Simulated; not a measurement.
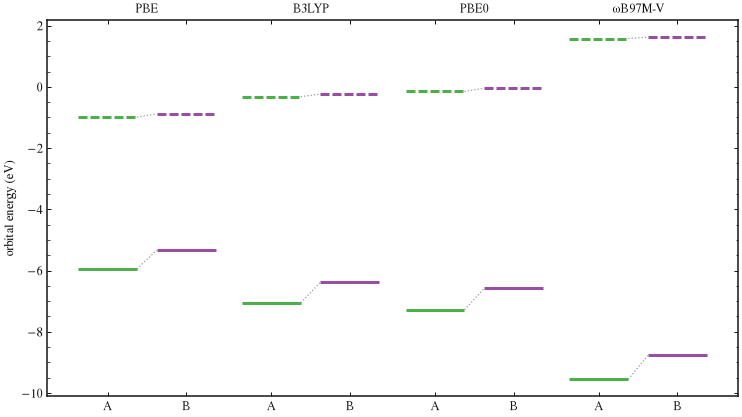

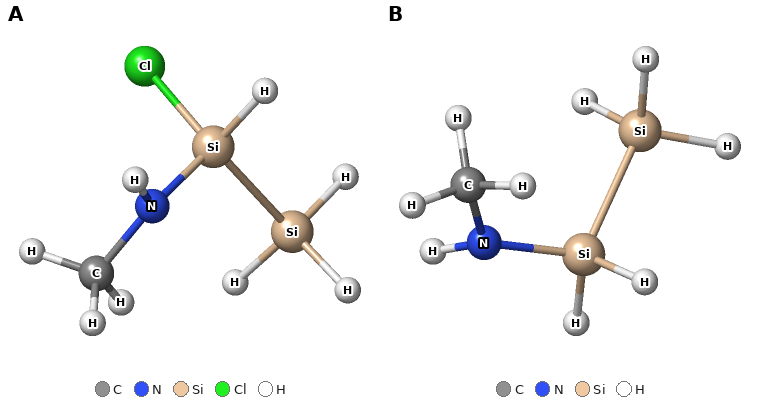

One change: A, CH₈ClNSi₂ (SMILES CN[Si@@H]([SiH3])Cl), becomes B, CH₉NSi₂ (SMILES CN[SiH2][SiH3]). Cl on Si is replaced by H. HOMO (solid) and LUMO (dashed) computed in def2-TZVPP at PBE0-D4/def2-TZVP geometries, both minima by their frequencies, gas phase. Empty levels above zero depend strongly on the basis.

Question: What does the change do to HOMO and LUMO?

Answer: PBE: the HOMO rises by 0.61 eV, the LUMO rises by 0.10 eV, and the separation goes from 4.96 to 4.45 eV. B3LYP: the HOMO rises by 0.67 eV, the LUMO rises by 0.08 eV, and the separation goes from 6.73 to 6.15 eV. PBE0: the HOMO rises by 0.69 eV, the LUMO rises by 0.10 eV, and the separation goes from 7.13 to 6.54 eV. ωB97M-V: the HOMO rises by 0.78 eV, the LUMO rises by 0.04 eV, and the separation goes from 11.13 to 10.40 eV.

Question: Do the functionals agree on the effect?

Answer: They agree on the direction for both levels; the HOMO shift lies between 0.61 and 0.78 eV and the LUMO shift between 0.04 and 0.10 eV, while the separations themselves differ by up to 6.2 eV between functionals.

Note: one conformer of each flexible molecule.
